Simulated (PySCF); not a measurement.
```yaml
atoms:
  - { symbol: Bi, position_ang: [0.1960, -1.4448, 0.0000] }
  - { symbol: N, position_ang: [0.0052, -0.0385, 1.5177] }
  - { symbol: C, position_ang: [-0.0534, 0.3935, 2.6677] }
  - { symbol: O, position_ang: [-0.1155, 0.8516, 3.7381] }
  - { symbol: N, position_ang: [0.0052, -0.0385, -1.5177] }
  - { symbol: C, position_ang: [-0.0534, 0.3935, -2.6677] }
  - { symbol: O, position_ang: [-0.1155, 0.8516, -3.7381] }
```

Core potentials replace the inner electrons of Bi.

Method: RKS TPSS, Bi def2-SVP with ECP60, N def2-SVP, C def2-SVP, O def2-SVP; non-relativistic Hamiltonian with scalar-relativistic core potentials where named; density fitting (PySCF 2.14.0).

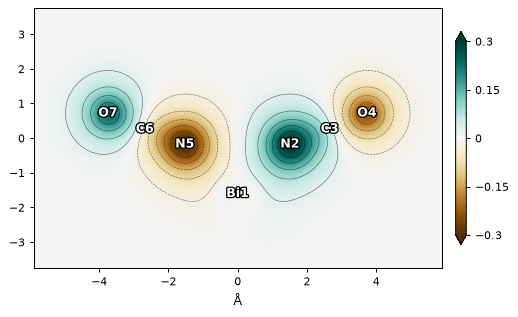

C$_{2}$BiN$_{2}$O$_{2}$ (charge +1). The HOMO−1 on a plane 0.8 Å above the molecular plane (values in Å⁻³ᐟ²; the overall sign is arbitrary).

Q: What is the character of this orbital?

A: It lies mainly on N2 (about 25 %), N5 (about 25 %), O7 (about 15 %) and O4 (about 15 %); it changes sign across the molecular plane (π type). Its energy is −12.25 eV.

The PySCF run behind this (7 atoms in its input) took 28 s of wall time on 2 threads of Arm Neoverse V1. The host was shared with other jobs, which can slow a run.
